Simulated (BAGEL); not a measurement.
**B2NH4F+ (SMILES B[NH+]BF): ROHF/6-311+G(d,p) (density fitting with qzvpp-jkfit)**

Aim: the vertical electron affinity of B2NH4F+ at ROHF/6-311+G** (density fitting with qzvpp-jkfit), from 2 runs. 

Program for the calculation: BAGEL 1.2.2.

3 further runs of the same task are left out: 3 that didn't finish. Runs told in other sessions of the task aren't counted.

### 1 The system as given

B2NH4F+: 8 atoms, total charge +1, spin state doublet. SMILES: `B[NH+]BF`. The shape is that of a GFN2-xTB optimisation. This is one conformer, not always the lowest.

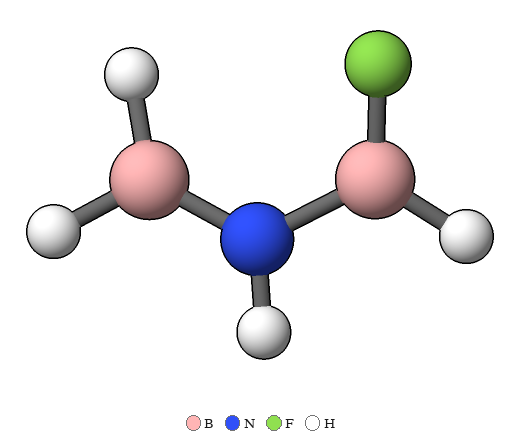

Viewed from a chosen angle; boron pink, nitrogen blue, fluorine green, hydrogen white.

### 2 The energy at ROHF/6-311+G(d,p) (density fitting with qzvpp-jkfit)

Input file job.json:

```json
{ "bagel": [

{
  "title": "molecule",
  "basis": "6-311+gss.json",
  "df_basis": "qzvpp-jkfit",
  "angstrom": true,
  "geometry": [
    { "atom": "B", "xyz": [      -0.098040,       1.143820,      -0.443180 ] },
    { "atom": "N", "xyz": [       0.091320,       0.162730,       0.477900 ] },
    { "atom": "B", "xyz": [       0.050600,      -1.279150,       0.200640 ] },
    { "atom": "F", "xyz": [       0.058410,      -1.698200,      -1.015040 ] },
    { "atom": "H", "xyz": [      -0.514680,       1.062870,      -1.546260 ] },
    { "atom": "H", "xyz": [       0.173270,       2.276210,      -0.226370 ] },
    { "atom": "H", "xyz": [       0.246380,       0.373010,       1.460050 ] },
    { "atom": "H", "xyz": [      -0.007260,      -2.041290,       1.092260 ] }
  ]
},

{ "title": "rohf", "charge": 1, "nopen": 1 },

{ "title": "print", "file": "orbitals.molden", "orbitals": true }

]}
```

The basis set 6-311+G** is read from a file made from the Basis Set Exchange's data (not shown).

Launch:

```sh
$ BAGEL_NUM_THREADS=1 BAGEL job.json > job.out
```

Log:

```text
* using 1 threads per process

  ===============================================================
  ===============================================================

  *** Geometry ***

  { "atom" : "B", "xyz" : [     -0.185269,      2.161507,     -0.837489 ] },
  { "atom" : "N", "xyz" : [      0.172570,      0.307515,      0.903100 ] },
  { "atom" : "B", "xyz" : [      0.095620,     -2.417243,      0.379155 ] },
  { "atom" : "F", "xyz" : [      0.110379,     -3.209133,     -1.918148 ] },
  { "atom" : "H", "xyz" : [     -0.972604,      2.008533,     -2.922008 ] },
  { "atom" : "H", "xyz" : [      0.327433,      4.301414,     -0.427777 ] },
  { "atom" : "H", "xyz" : [      0.465591,      0.704887,      2.759095 ] },
  { "atom" : "H", "xyz" : [     -0.013719,     -3.857479,      2.064072 ] },

  Number of auxiliary basis functions:      376

  Since a DF basis is specified, we compute 2- and 3-index integrals:
    o Being stored without compression. Storage requirement is 0.038 GB

  Number of basis functions:      112
  Number of electrons      :       30

    * METHOD: MOLECULE                             0.18

  *** Open-shell HF ***

  === Nuclear Repulsion ===
   100.0248267023

      * DIIS with orbital gradients will be used.

  === ROHF iteration (6-311+gss.json) ===
      0       -205.00740621          0.06081089           0.11
      1       -205.22916796          0.04030238           0.11
      2       -205.30369334          0.02502593           0.11
      3       -205.35150623          0.00171184           0.11
      4       -205.35236711          0.00081676           0.11
      5       -205.35265510          0.00050564           0.11
      6       -205.35279515          0.00022033           0.11
      7       -205.35284427          0.00011883           0.11
      8       -205.35286361          0.00009044           0.11
      9       -205.35287249          0.00006782           0.11
     10       -205.35287814          0.00004260           0.11
     11       -205.35288185          0.00002219           0.11
     12       -205.35288296          0.00001036           0.11
     13       -205.35288312          0.00000525           0.11
     14       -205.35288330          0.00000335           0.11
     15       -205.35288332          0.00000158           0.11
     16       -205.35288338          0.00000101           0.11
     17       -205.35288340          0.00000066           0.11
     18       -205.35288341          0.00000049           0.11
     19       -205.35288343          0.00000041           0.11
     20       -205.35288345          0.00000026           0.11
     21       -205.35288344          0.00000019           0.11
     22       -205.35288344          0.00000010           0.11
     23       -205.35288340          0.00000007           0.11
     24       -205.35288339          0.00000005           0.11
     25       -205.35288338          0.00000003           0.11
     26       -205.35288338          0.00000002           0.11
     27       -205.35288338          0.00000002           0.11
     28       -205.35288338          0.00000001           0.11
     29       -205.35288338          0.00000001           0.11
    * SCF iteration converged.

    * S^2 (ROHF) is 0.7500

    * Permanent dipole moment:
           (    0.087266,    -2.600798,    -0.600899) a.u.

    * METHOD: ROHF                                 3.56

    * METHOD: PRINT                                0.03

  ===============================================================
```

Wall time 3.9 s (1 thread of Arm Neoverse V1, shared host); peak memory 0.12 GiB.

### 3 Singlet neutral B2NH4F, same level

Input file hf.json:

```json
{ "bagel" : [

{
  "title" : "molecule",
  "basis" : "6-311+gss.json",
  "df_basis" : "qzvpp-jkfit",
  "angstrom" : true,
  "geometry" : [
    { "atom" : "B", "xyz" : [      -0.098040,       1.143820,      -0.443180 ] },
    { "atom" : "N", "xyz" : [       0.091320,       0.162730,       0.477900 ] },
    { "atom" : "B", "xyz" : [       0.050600,      -1.279150,       0.200640 ] },
    { "atom" : "F", "xyz" : [       0.058410,      -1.698200,      -1.015040 ] },
    { "atom" : "H", "xyz" : [      -0.514680,       1.062870,      -1.546260 ] },
    { "atom" : "H", "xyz" : [       0.173270,       2.276210,      -0.226370 ] },
    { "atom" : "H", "xyz" : [       0.246380,       0.373010,       1.460050 ] },
    { "atom" : "H", "xyz" : [      -0.007260,      -2.041290,       1.092260 ] }
  ]
},

{ "title" : "hf" },

{ "title" : "print", "file" : "orbitals.molden", "orbitals" : true }

]}
```

The basis set 6-311+G** is read from a file made from the Basis Set Exchange's data (not shown).

Launch:

```sh
$ BAGEL_NUM_THREADS=1 BAGEL hf.json > hf.out
```

Log:

```text
* using 1 threads per process

  ===============================================================
  ===============================================================

  *** Geometry ***

  { "atom" : "B", "xyz" : [     -0.185269,      2.161507,     -0.837489 ] },
  { "atom" : "N", "xyz" : [      0.172570,      0.307515,      0.903100 ] },
  { "atom" : "B", "xyz" : [      0.095620,     -2.417243,      0.379155 ] },
  { "atom" : "F", "xyz" : [      0.110379,     -3.209133,     -1.918148 ] },
  { "atom" : "H", "xyz" : [     -0.972604,      2.008533,     -2.922008 ] },
  { "atom" : "H", "xyz" : [      0.327433,      4.301414,     -0.427777 ] },
  { "atom" : "H", "xyz" : [      0.465591,      0.704887,      2.759095 ] },
  { "atom" : "H", "xyz" : [     -0.013719,     -3.857479,      2.064072 ] },

  Number of auxiliary basis functions:      376

  Since a DF basis is specified, we compute 2- and 3-index integrals:
    o Being stored without compression. Storage requirement is 0.038 GB

  Number of basis functions:      112
  Number of electrons      :       30

    * METHOD: MOLECULE                             0.18

  *** RHF ***

  === Nuclear Repulsion ===
   100.0248267023

      * DIIS with orbital gradients will be used.

  === RHF iteration (6-311+gss.json) ===
      0       -205.42590778          0.03073329           0.05
      1       -205.64728474          0.01952259           0.05
      2       -205.75690218          0.00174434           0.05
      3       -205.75866580          0.00031685           0.05
      4       -205.75870280          0.00011539           0.05
      5       -205.75870871          0.00001556           0.05
      6       -205.75870893          0.00000391           0.05
      7       -205.75870895          0.00000092           0.05
      8       -205.75870895          0.00000028           0.05
      9       -205.75870895          0.00000011           0.05
     10       -205.75870895          0.00000004           0.05
     11       -205.75870895          0.00000001           0.05
     12       -205.75870895          0.00000000           0.05
    * SCF iteration converged.

    * Permanent dipole moment:
           (   -0.062727,     0.054218,    -0.818763) a.u.

    * METHOD: HF                                   0.85

    * METHOD: PRINT                                0.03

  ===============================================================
```

Run time: 1.2 s. Hardware: 1 thread of Arm Neoverse V1, shared host; peak memory 0.12 GiB.

### 4 Outcome

Level: ROHF/6-311+G** (density fitting with qzvpp-jkfit).

| quantity | value |
| --- | --- |
| doublet B2NH4F+: total energy | -205.35288 Eh |
| doublet B2NH4F+: ⟨S²⟩ | 0.750 |
| singlet neutral B2NH4F: total energy | -205.75871 Eh |
| singlet neutral B2NH4F: dipole moment | 2.09 D |
| singlet neutral B2NH4F: HOMO energy | -11.93 eV |
| singlet neutral B2NH4F: LUMO energy | 1.40 eV |
| singlet neutral B2NH4F: HOMO–LUMO gap | 13.32 eV |
| vertical electron affinity (to the singlet neutral) | 11.043 eV |

What this shows: At fixed nuclei the extra electron is bound by 11.04 eV (1065 kJ/mol).
